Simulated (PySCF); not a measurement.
**C₅H₅NO₂: a tour of settings**

Aim: see how C₅H₅NO₂ (`C=C(CC#N)C(=O)O`) answers to the choice of functional, basis, grid and SCF options, and what happens with inputs that are wrong on purpose.

The runs use PySCF 2.14.0, with density-fitted response routines of our own; the level of theory stands in each step. All values are computed, except where a source is named. Atoms are numbered from 0 throughout.

## 1. Starting geometry

13 atoms, charge 0, multiplicity 1; geometry from: GFN2-xTB.

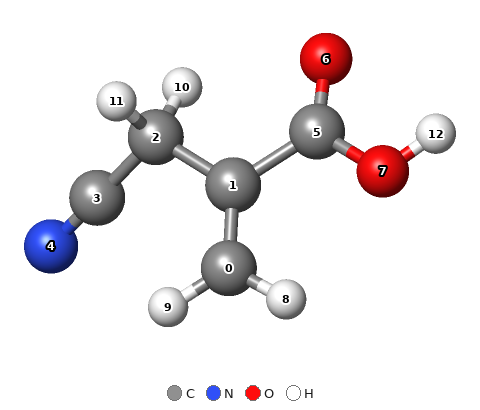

The starting geometry (carbon grey, nitrogen blue, oxygen red, hydrogen white), atoms numbered.

## 2. Spin-spin couplings: PBE0/pcSseg-0

The job: settings as JSON, then the geometry in Å.

```
{"job": {"kind": "j", "xc": "PBE0", "basis": "pcSseg-0", "scf": {"guess": "vsap", "conv": 1e-06}}, "charge": 0, "multiplicity": 1}
C     -0.578461    -0.743150    -1.146731
C      0.005438    -0.182632    -0.093057
C     -0.725918     0.625168     0.951164
C     -1.850618     1.334406     0.399742
N     -2.741400     1.893617    -0.046861
C      1.467796    -0.299430     0.148210
O      2.054617     0.279682     1.028601
O      2.087814    -1.115275    -0.710875
H     -0.009311    -1.310079    -1.862290
H     -1.636568    -0.642833    -1.323109
H     -0.029205     1.340182     1.400469
H     -1.085416    -0.034921     1.748326
H      3.036843    -1.144247    -0.511317
```

Level: PBE0/pcSseg-0 indirect spin-spin coupling, non-relativistic, gas phase.

On the command line:

```bash
$ OMP_NUM_THREADS=1 python probes_run.py task.json out
```

This one command runs all jobs of the session in turn.

Output:

```text
final grid: 116312 points
cycle   1  E = -395.9664841387  dE =  4.994e-01  |g| = 2.313e+00  |ddm| = 4.565e+00
cycle   2  E = -388.9840572115  dE =  6.982e+00  |g| = 4.852e+00  |ddm| = 1.951e+01
cycle   3  E = -397.1403416052  dE = -8.156e+00  |g| = 9.365e-01  |ddm| = 1.896e+01
cycle   4  E = -397.3122751197  dE = -1.719e-01  |g| = 3.476e-01  |ddm| = 1.186e+00
cycle   5  E = -397.3290228472  dE = -1.675e-02  |g| = 1.664e-01  |ddm| = 5.057e-01
cycle   6  E = -397.3347355501  dE = -5.713e-03  |g| = 5.021e-02  |ddm| = 2.104e-01
cycle   7  E = -397.3352386440  dE = -5.031e-04  |g| = 1.469e-02  |ddm| = 6.670e-02
cycle   8  E = -397.3352742742  dE = -3.563e-05  |g| = 6.042e-03  |ddm| = 1.805e-02
cycle   9  E = -397.3352825793  dE = -8.305e-06  |g| = 1.168e-03  |ddm| = 6.715e-03
cycle  10  E = -397.3352827853  dE = -2.060e-07  |g| = 5.526e-04  |ddm| = 1.771e-03
converged SCF energy = -397.3352827853

Indirect spin-spin couplings (Hz)
  i      j    bonds     total        FC       PSO       DSO        SD
  0 C    1 C    1    172.074   181.697    -9.856     0.232         -
  0 C    2 C    2     -4.617    -4.227    -0.371    -0.019         -
  0 C    3 C    3      7.402     7.459    -0.102     0.045         -
  0 C    5 C    2     -8.172    -8.691     0.494     0.025         -
  0 C    6 O    3     -5.741    -4.156    -1.644     0.058         -
  0 C    7 O    3     -3.404    -3.440     0.052    -0.015         -
  0 C    8 H    1    182.475   181.696    -0.035     0.814         -
  0 C    9 H    1    175.321   174.511     0.006     0.804         -
  0 C   10 H    3      7.088     7.421     0.110    -0.443         -
  0 C   11 H    3      9.314     9.598    -0.083    -0.201         -
  1 C    2 C    1     96.205    96.671    -0.756     0.290         -
  1 C    3 C    2    -11.059   -11.036    -0.098     0.074         -
  1 C    4 N    3     -2.736    -2.767     0.028     0.021    -0.018
  1 C    5 C    1    151.648   153.362    -2.095     0.381         -
  1 C    6 O    2     -4.572    -4.652     0.070     0.011         -
  1 C    7 O    2    -34.586   -34.856     0.285    -0.016         -
  1 C    8 H    2    -10.465    -8.424    -1.757    -0.284         -
  1 C    9 H    2     -9.866    -7.868    -1.709    -0.290         -
  1 C   10 H    2    -12.405   -12.509    -0.003     0.107         -
  1 C   11 H    2    -16.241   -16.455     0.137     0.078         -
  1 C   12 H    3      8.768     9.331     0.099    -0.663         -
  2 C    3 C    1    124.563   125.997    -1.703     0.269         -
  2 C    4 N    2      5.951     5.459     0.517     0.062    -0.086
  2 C    5 C    2      6.158     6.177    -0.092     0.073         -
  2 C    6 O    3     -3.232    -3.442     0.229    -0.018         -
  2 C    7 O    3     -2.382    -2.385    -0.035     0.037         -
  2 C    8 H    3     10.508    10.826     0.111    -0.428         -
  2 C    9 H    3      7.447     7.493    -0.087     0.042         -
  2 C   10 H    1    145.324   143.097     1.140     1.087         -
  2 C   11 H    1    142.592   140.221     1.324     1.047         -
  2 C   12 H    4      0.999     1.245     0.158    -0.405         -
  3 C    4 N    1    -53.272   -48.209     0.887    -0.030    -5.920
  3 C    5 C    3      8.050     8.030     0.030    -0.009         -
  3 C    6 O    4      0.197     0.158     0.024     0.014         -
  3 C    7 O    4     -0.877    -0.894    -0.007     0.024         -
  3 C    8 H    4     -1.242    -1.084     0.081    -0.239         -
  3 C    9 H    4     -1.110    -1.329    -0.186     0.405         -
  3 C   10 H    2    -17.297   -17.243    -0.088     0.033         -
  3 C   11 H    2    -18.050   -17.975    -0.093     0.019         -
  3 C   12 H    5      0.289     0.459     0.114    -0.283         -
  4 N    5 C    4     -0.205    -0.219    -0.011     0.019     0.006
  4 N    7 O    5      0.158     0.165     0.002    -0.012     0.003
  4 N   10 H    3     -3.285    -3.367    -0.157     0.182     0.057
  4 N   11 H    3     -3.046    -3.129    -0.168     0.189     0.063
  5 C    6 O    1     34.027    18.559    15.622    -0.154         -
  5 C    7 O    1     37.396    30.594     6.977    -0.175         -
  5 C    8 H    3      9.293     9.261    -0.113     0.145         -
  5 C    9 H    3     13.744    13.909     0.172    -0.337         -
  5 C   10 H    3      4.956     5.078    -0.421     0.299         -
  5 C   11 H    3      2.252     2.286    -0.053     0.019         -
  5 C   12 H    2     -4.351    -2.495    -1.473    -0.383         -
  6 O    8 H    4      1.156     1.000    -0.056     0.212         -
  6 O    9 H    4      0.511     0.486    -0.193     0.218         -
  6 O   10 H    4      0.968     0.875     0.334    -0.241         -
  6 O   11 H    4      1.010     0.899     0.085     0.027         -
  6 O   12 H    3      2.766     0.033     2.738    -0.006         -
  7 O    8 H    4      0.312     0.381     0.155    -0.224         -
  7 O   10 H    4      0.171     0.022    -0.015     0.164         -
  7 O   12 H    1    -72.714   -63.022    -9.061    -0.631         -
  8 H    9 H    2     -6.958    -5.373     1.401    -2.985         -
  8 H   10 H    4     -1.186    -0.176     0.692    -1.703         -
  8 H   11 H    4     -4.324    -3.404     0.576    -1.496         -
  8 H   12 H    5     -1.514    -0.031     0.501    -1.984         -
  9 H   10 H    4     -1.731    -0.806     0.672    -1.596         -
  9 H   11 H    4     -3.364    -3.120     0.088    -0.332         -
  9 H   12 H    5     -1.320     0.024     0.725    -2.069         -
 10 H   11 H    2    -17.690   -17.040     0.962    -1.613         -
 10 H   12 H    5     -0.752     0.109     0.486    -1.348         -
 11 H   12 H    5     -0.841     0.023     0.532    -1.396         -
```

Run time: 9.2 s. Hardware: 1 thread of Arm Neoverse V2, shared host; peak memory 0.52 GiB.

The basis is not made for couplings: without tight functions at the nuclei these values are rough.

Beyond four bonds or across contacts, the largest of 1 Hz or more: H8–H12 -1.5 Hz, H9–H12 -1.3 Hz.

Couplings of 1 Hz or more over one to four bonds, nine at most for each number, with means over like pairs (isotopes 13C, 1H, 15N, 17O):

| pair | bonds | J (Hz) | Fermi contact (Hz) | dihedral (°) |
| --- | --- | --- | --- | --- |
| C0–H8 | 1 | 182.5 | 181.7 | – |
| C0–H9 | 1 | 175.3 | 174.5 | – |
| C0–C1 | 1 | 172.1 | 181.7 | – |
| C1–C5 | 1 | 151.6 | 153.4 | – |
| C2–H10 | 1 | 144.0 | 141.7 | – |
| C2–C3 | 1 | 124.6 | 126.0 | – |
| C1–C2 | 1 | 96.2 | 96.7 | – |
| O7–H12 | 1 | -72.7 | -63.0 | – |
| C3–N4 | 1 | -53.3 | -48.2 | – |
| C1–O7 | 2 | -34.6 | -34.9 | – |
| H10–H11 | 2 | -17.7 | -17.0 | – |
| C3–H10 | 2 | -17.7 | -17.6 | – |
| C1–H10 | 2 | -14.3 | -14.5 | – |
| C1–C3 | 2 | -11.1 | -11.0 | – |
| C1–H8 | 2 | -10.5 | -8.4 | – |
| C1–H9 | 2 | -9.9 | -7.9 | – |
| C0–C5 | 2 | -8.2 | -8.7 | – |
| H8–H9 | 2 | -7.0 | -5.4 | – |
| C5–H9 | 3 | 13.7 | 13.9 | -179 |
| C2–H8 | 3 | 10.5 | 10.8 | -180 |
| C5–H8 | 3 | 9.3 | 9.3 | 0 |
| C1–H12 | 3 | 8.8 | 9.3 | 179 |
| C0–H10 | 3 | 8.2 | 8.5 | – |
| C3–C5 | 3 | 8.1 | 8.0 | 148 |
| C2–H9 | 3 | 7.4 | 7.5 | 0 |
| C0–C3 | 3 | 7.4 | 7.5 | -32 |
| C0–O6 | 3 | -5.7 | -4.2 | 174 |
| H8–H10 | 4 | -2.8 | -1.8 | – |
| H9–H10 | 4 | -2.5 | -2.0 | – |
| C3–H8 | 4 | -1.2 | -1.1 | – |
| O6–H8 | 4 | 1.2 | 1.0 | – |
| C3–H9 | 4 | -1.1 | -1.3 | – |

The spin-dipole term was solved for some atoms only; pairs without it lack that part.

The response was solved for the nuclei of C, H, N alone, so couplings that need other nuclei can be missing.

Quadrupole couplings from the field gradients of the same density:

| atom | isotope | eQq/h (MHz) | η |
| --- | --- | --- | --- |
| O7 | 17O | -11.0 | 0.52 |
| O6 | 17O | 10.2 | 0.10 |
| N4 | 14N | -4.612 | 0.06 |

## 3. Nuclear shieldings: PBE0/pcSseg-1

Same as in step 2 but for these lines:

```diff
@@ -1,2 +1,2 @@
-{"job": {"kind": "j", "xc": "PBE0", "basis": "pcSseg-0", "scf": {"guess": "vsap", "conv": 1e-06}}, "charge": 0, "multiplicity": 1}
+{"job": {"kind": "nmr", "xc": "PBE0", "basis": "pcSseg-1", "pop": true, "scf": {"guess": "atom"}}, "charge": 0, "multiplicity": 1}
 C     -0.578461    -0.743150    -1.146731
```

Method: GIAO PBE0/pcSseg-1 NMR shielding, non-relativistic, gas phase.

Output:

```text
final grid: 116312 points
cycle   1  E = -397.8885833985  dE =  2.320e+00  |g| = 1.284e+00  |ddm| = 3.613e+00
cycle   2  E = -397.6654835130  dE =  2.231e-01  |g| = 1.667e+00  |ddm| = 2.539e+00
cycle   3  E = -398.1772791663  dE = -5.118e-01  |g| = 4.881e-01  |ddm| = 1.735e+00
cycle   4  E = -398.2277218097  dE = -5.044e-02  |g| = 8.946e-02  |ddm| = 3.851e-01
cycle   5  E = -398.2288842207  dE = -1.162e-03  |g| = 4.429e-02  |ddm| = 8.047e-02
cycle   6  E = -398.2292217848  dE = -3.376e-04  |g| = 1.663e-02  |ddm| = 3.877e-02
cycle   7  E = -398.2292752164  dE = -5.343e-05  |g| = 3.952e-03  |ddm| = 1.336e-02
cycle   8  E = -398.2292778712  dE = -2.655e-06  |g| = 1.124e-03  |ddm| = 3.403e-03
cycle   9  E = -398.2292781312  dE = -2.600e-07  |g| = 2.925e-04  |ddm| = 1.109e-03
cycle  10  E = -398.2292781453  dE = -1.403e-08  |g| = 1.470e-04  |ddm| = 3.634e-04
cycle  11  E = -398.2292781502  dE = -4.898e-09  |g| = 5.628e-05  |ddm| = 1.550e-04
cycle  12  E = -398.2292781510  dE = -7.964e-10  |g| = 7.031e-06  |ddm| = 5.369e-05
converged SCF energy = -398.2292781510

GIAO shielding tensors (ppm)
atom      isotropic    diamagn.    paramagn.     s11        s22        s33       span
  0 C       45.657     252.889    -207.231    -77.374     44.878    169.468    246.842
  1 C       48.084     261.878    -213.794    -61.626     66.249    139.627    201.253
  2 C      167.858     245.669     -77.811    155.009    167.076    181.488     26.479
  3 C       64.012     260.739    -196.727    -54.506    -45.724    292.267    346.774
  4 N      -34.254     339.665    -373.920   -205.302   -197.251    299.791    505.093
  5 C       16.542     247.193    -230.652    -82.691     55.618     76.699    159.390
  6 O      -92.758     402.578    -495.336   -332.603   -233.368    287.696    620.299
  7 O      140.546     391.505    -250.960     -8.637    172.596    257.679    266.316
  8 H       24.456      30.575      -6.120     21.531     23.269     28.567      7.037
  9 H       24.777      31.352      -6.575     21.229     23.781     29.320      8.091
 10 H       27.763      28.295      -0.532     21.827     27.958     33.503     11.676
 11 H       28.740      27.041       1.699     24.521     27.258     34.442      9.921
 12 H       25.425      29.455      -4.030     20.364     22.103     33.809     13.445
```

Run time: 24 s. Hardware: 1 thread of Arm Neoverse V2, shared host; peak memory 0.7 GiB.

The references, computed at this level on geometries of the same kind, shield at (ppm): ¹H TMS 31.72, ¹³C TMS 186.9, ¹⁵N NH3 267.7, ¹⁷O H2O 336.1. Their shielding less the atom's gives the shift. The references are single molecules in the gas phase, so shifts against H2O, NH3, PH3, H3PO4 or CFCl3 are not on the usual liquid scales and can be off by tens of ppm. Atoms listed in one row are averaged.

| atoms | environment | σ (ppm) | δ (ppm) | δ scaled to CDCl3 |
| --- | --- | --- | --- | --- |
| C5 | carboxylic acid carbon | 16.5 | 170.4 | 164.4 |
| C0 | β carbon of a C=C–C=O unit | 45.7 | 141.3 | 136.0 |
| C1 | α carbon of a C=C–C=O unit | 48.1 | 138.8 | 133.6 |
| C3 | nitrile carbon | 64.0 | 122.9 | 118.0 |
| C2 | allylic sp3 CH2 | 167.9 | 19.1 | 16.7 |
| H8 | hydrogen on a β carbon of a C=C–C=O unit | 24.46 | 7.26 | 6.95 |
| H9 | hydrogen on a β carbon of a C=C–C=O unit | 24.78 | 6.94 | 6.65 |
| H12 | hydrogen on an acid hydroxyl oxygen | 25.43 | 6.29 | – |
| H10, H11 | hydrogen on an allylic sp3 CH2 | 28.25 | 3.47 | 3.37 |
| N4 | nitrile nitrogen | -34.3 | 302.0 | – |
| O6 | carbonyl oxygen | -92.8 | 428.8 | – |
| O7 | acid hydroxyl oxygen | 140.5 | 195.5 | – |

The scaled column applies a straight-line fit of computed shieldings to shifts measured in CDCl3 (root-mean-square error 0.16 ppm for H, 1.9 ppm for C).

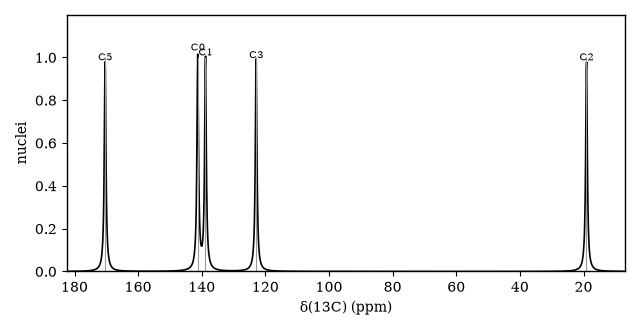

¹³C lines at the computed shifts, without couplings. Lines are broadened to a width of 0.61 ppm (Lorentzian).

Charges from the same density, by scheme (e):

| atoms | Mulliken | IAO | Hirshfeld | ESP fit |
| --- | --- | --- | --- | --- |
| C0 | 0.08 | -0.26 | -0.06 | -0.47 |
| C1 | -0.54 | -0.04 | 0.00 | 0.16 |
| C2 | -0.05 | -0.31 | -0.04 | -0.45 |
| C3 | 0.03 | 0.14 | 0.09 | 0.45 |
| N4 | -0.24 | -0.25 | -0.23 | -0.48 |
| C5 | 0.58 | 0.52 | 0.21 | 0.64 |
| O6 | -0.41 | -0.47 | -0.26 | -0.52 |
| O7 | -0.37 | -0.48 | -0.16 | -0.61 |

Hirshfeld charges:

C0 -0.06; C1 0.00; C2 -0.04; C3 0.09; N4 -0.23; C5 0.21; O6 -0.26; O7 -0.16; H8 0.06; H9 0.06; H10 0.07; H11 0.07; H12 0.19

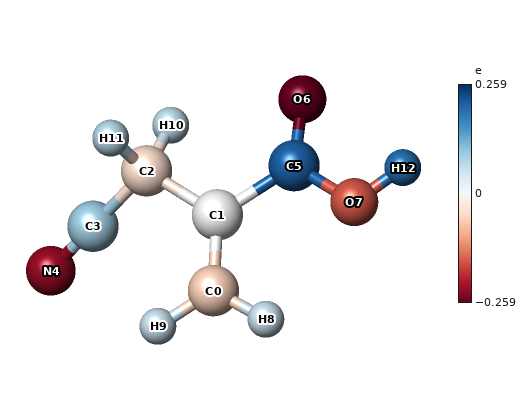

Hirshfeld charges, as colours on the atoms.

Mayer bond orders: C0–C1 1.92, C1–C2 1.02, C2–C3 1.02, C3–N4 3.05, C1–C5 0.97, C5–O6 1.94, C5–O7 1.16.

Orbitals, density, ELF and potential are computed afterwards from the orbital file.

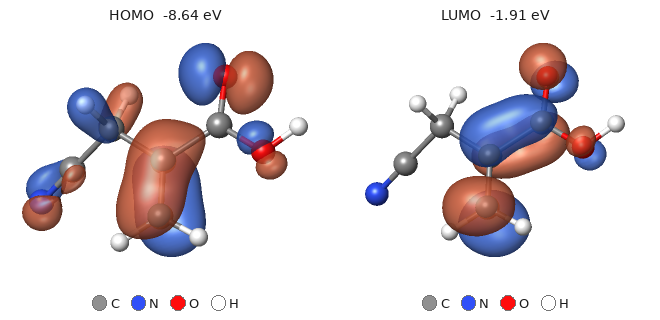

Frontier orbitals at PBE0/pcSseg-1; each surface holds 70 % of the orbital's density, blue and red mark the sign.

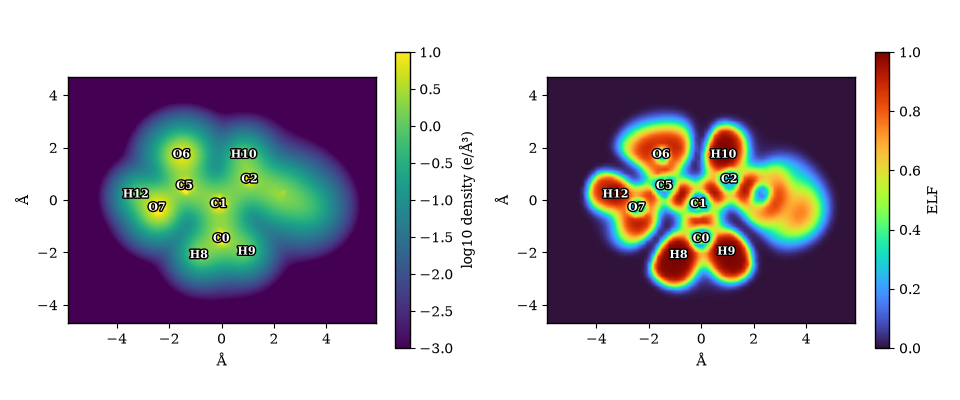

Density (left) and ELF (right) in a plane through or near 10 of the atoms.

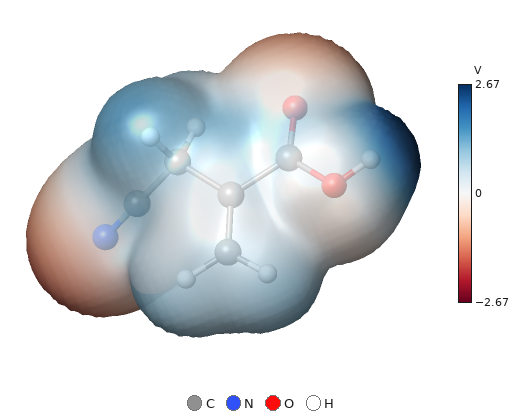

Electrostatic potential on the surface of density 0.002 e/bohr³; red is low, blue high. It runs from -1.73 V near N4 to 2.67 V near H12.

## 4. Excited states and response: SCAN/pcSseg-1

The job: settings as JSON, then the geometry in Å.

```
{"job": {"kind": "uv", "xc": "SCAN", "basis": "pcSseg-1", "nstates": 6, "ntriplets": 2, "tda": false, "scf": {"max_cycle": 90}}, "charge": 0, "multiplicity": 1}
C     -0.462769    -0.594520    -0.917385
C      0.004350    -0.146106    -0.074446
C     -0.580734     0.500134     0.760931
C     -1.480494     1.067525     0.319794
N     -2.193120     1.514894    -0.037489
C      1.174237    -0.239544     0.118568
O      1.643694     0.223746     0.822881
O      1.670251    -0.892220    -0.568700
H     -0.007449    -1.048063    -1.489832
H     -1.309254    -0.514266    -1.058487
H     -0.023364     1.072146     1.120375
H     -0.868333    -0.027937     1.398661
H      2.429474    -0.915398    -0.409054
```

Level: SCAN/pcSseg-1.

Output:

```text
NotImplementedError: meta-GGA kernel
```

It took 24 s on 1 thread of Arm Neoverse V2, shared host; peak memory 0.61 GiB.

Why it failed: This response code has no terms for the kinetic-energy density, so it refuses meta-GGA functionals here. Besides, the coordinates were scaled in this input. Cure: take a GGA or a hybrid, or another code, and undo the other change.

[end of part 1 of 2]
